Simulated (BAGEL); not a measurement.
**BHCl2 (SMILES [H]B(Cl)Cl): HF/STO-3G (density fitting with qzvpp-jkfit)**

What is the vertical singlet–triplet gap of BHCl2 at HF/STO-3G (density fitting with qzvpp-jkfit)? 

The results are computed with BAGEL 1.2.2.

1 further run of the same task is left out (set aside as unsound or not needed).

## Step 1: The structure to begin with

BHCl2: 4 atoms, total charge 0, spin state singlet. SMILES: `[H]B(Cl)Cl`. Geometry: relaxed at GFN2-xTB.

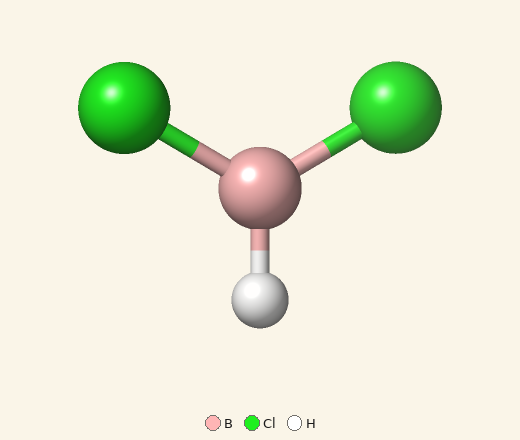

The structure, seen from a chosen angle (boron pink, chlorine green, hydrogen white).

## Step 2: The energy at HF/STO-3G (density fitting with qzvpp-jkfit)

Contents of input.json:

```json
{ "bagel": [

{
  "title": "molecule",
  "basis": "sto-3g",
  "df_basis": "qzvpp-jkfit",
  "angstrom": true,
  "geometry": [
    { "atom": "B", "xyz": [   -0.067270,   -0.112350,    0.001160 ] },
    { "atom": "Cl", "xyz": [    1.633390,   -0.145760,    0.012580 ] },
    { "atom": "Cl", "xyz": [   -0.893540,    1.375320,   -0.017490 ] },
    { "atom": "H", "xyz": [   -0.672580,   -1.117210,    0.003750 ] }
  ]
},
{
  "title": "hf"
},
{
  "title": "print",
  "file": "orbitals.molden",
  "orbitals": true
}

]}
```

Started as:

```console
$ BAGEL_NUM_THREADS=1 BAGEL input.json > input.out
```

Output:

```text
* using 1 threads per process

  ===============================================================
  ===============================================================

  *** Geometry ***

  { "atom" : "B", "xyz" : [     -0.127122,     -0.212311,      0.002192 ] },
  { "atom" : "Cl", "xyz" : [      3.086660,     -0.275446,      0.023773 ] },
  { "atom" : "Cl", "xyz" : [     -1.688546,      2.598978,     -0.033051 ] },
  { "atom" : "H", "xyz" : [     -1.270992,     -2.111221,      0.007086 ] },

  Number of auxiliary basis functions:      349

  Since a DF basis is specified, we compute 2- and 3-index integrals:
    o Being stored without compression. Storage requirement is 0.002 GB

  Number of basis functions:       24
  Number of electrons      :       40

    * METHOD: MOLECULE                             0.12

  *** RHF ***

  === Nuclear Repulsion ===
   114.1678531993

      * DIIS with orbital gradients will be used.

  === RHF iteration (sto-3g) ===
      0       -934.09636810          0.01781020           0.01
      1       -934.17316980          0.00479101           0.01
      2       -934.17832230          0.00082049           0.01
      3       -934.17857022          0.00006564           0.01
      4       -934.17857189          0.00001967           0.01
      5       -934.17857208          0.00000365           0.01
      6       -934.17857208          0.00000026           0.01
      7       -934.17857208          0.00000004           0.01
      8       -934.17857208          0.00000001           0.01
    * SCF iteration converged.

    * Permanent dipole moment:
           (    0.242709,     0.406213,    -0.002884) a.u.

    * METHOD: HF                                   0.19

    * METHOD: PRINT                                0.00

  ===============================================================
```

Wall time 0.58 s (1 thread of Intel Xeon Platinum 8259CL at 2.50GHz (Skylake/Cascade Lake), shared host); peak memory 0.081 GiB.

## Step 3: The triplet, same level

Contents of input.json:

```json
{ "bagel" : [

{
  "title" : "molecule",
  "basis" : "sto-3g",
  "df_basis" : "qzvpp-jkfit",
  "angstrom" : true,
  "geometry" : [
    { "atom" : "B", "xyz" : [      -0.067270,      -0.112350,       0.001160 ] },
    { "atom" : "Cl", "xyz" : [       1.633390,      -0.145760,       0.012580 ] },
    { "atom" : "Cl", "xyz" : [      -0.893540,       1.375320,      -0.017490 ] },
    { "atom" : "H", "xyz" : [      -0.672580,      -1.117210,       0.003750 ] }
  ]
},

{
  "title" : "uhf",
  "nopen" : 2
},

{
  "title" : "print",
  "file" : "orbitals.molden",
  "orbitals" : true
}

]}
```

Started as:

```console
$ BAGEL_NUM_THREADS=1 BAGEL input.json > input.out
```

Output:

```text
* using 1 threads per process

  ===============================================================
  ===============================================================

  *** Geometry ***

  { "atom" : "B", "xyz" : [     -0.127122,     -0.212311,      0.002192 ] },
  { "atom" : "Cl", "xyz" : [      3.086660,     -0.275446,      0.023773 ] },
  { "atom" : "Cl", "xyz" : [     -1.688546,      2.598978,     -0.033051 ] },
  { "atom" : "H", "xyz" : [     -1.270992,     -2.111221,      0.007086 ] },

  Number of auxiliary basis functions:      349

  Since a DF basis is specified, we compute 2- and 3-index integrals:
    o Being stored without compression. Storage requirement is 0.002 GB

  Number of basis functions:       24
  Number of electrons      :       40

    * METHOD: MOLECULE                             0.09

  *** Open-shell HF ***

  === Nuclear Repulsion ===
   114.1678531993

      * DIIS with orbital gradients will be used.

  === UHF iteration (sto-3g) ===
      0       -933.89430135          0.01866230           0.02
      1       -933.92416642          0.00434701           0.02
      2       -933.92616343          0.00126895           0.02
      3       -933.92649175          0.00060049           0.02
      4       -933.92659965          0.00034910           0.02
      5       -933.92666128          0.00012787           0.02
      6       -933.92667237          0.00004945           0.02
      7       -933.92667363          0.00002352           0.02
      8       -933.92667383          0.00000604           0.02
      9       -933.92667386          0.00000461           0.02
     10       -933.92667387          0.00000470           0.02
     11       -933.92667382          0.00000417           0.02
     12       -933.92667370          0.00000247           0.02
     13       -933.92667366          0.00000091           0.02
     14       -933.92667366          0.00000057           0.02
     15       -933.92667366          0.00000035           0.02
     16       -933.92667366          0.00000005           0.02
     17       -933.92667366          0.00000002           0.02
     18       -933.92667366          0.00000001           0.02
     19       -933.92667366          0.00000001           0.02
    * SCF iteration converged.

    * S^2 (UHF) is 2.0086

    * Permanent dipole moment:
           (    0.229011,     0.400492,    -0.000749) a.u.

    * METHOD: UHF                                  0.41

    * METHOD: PRINT                                0.00

  ===============================================================
```

It took 0.74 s on 1 thread of Intel Xeon Platinum 8259CL at 2.50GHz (Skylake/Cascade Lake), shared host; peak memory 0.081 GiB.

## Step 4: Outcome

At HF/STO-3G (density fitting with qzvpp-jkfit):

```
                                        quantity          value
                           singlet: total energy  -934.17857 Eh
                          singlet: dipole moment         1.20 D
                            singlet: HOMO energy      -11.34 eV
                            singlet: LUMO energy        5.07 eV
                          singlet: HOMO–LUMO gap       16.41 eV
                           triplet: total energy  -933.92667 Eh
                          triplet: dipole moment         1.17 D
                                   triplet: ⟨S²⟩          2.009
vertical energy of the triplet above the singlet       6.855 eV
```

**Reading.** At this shape the triplet lies 6.85 eV (661 kJ/mol) above the singlet. In a minimal basis such a difference can be off by several eV, whatever the method.
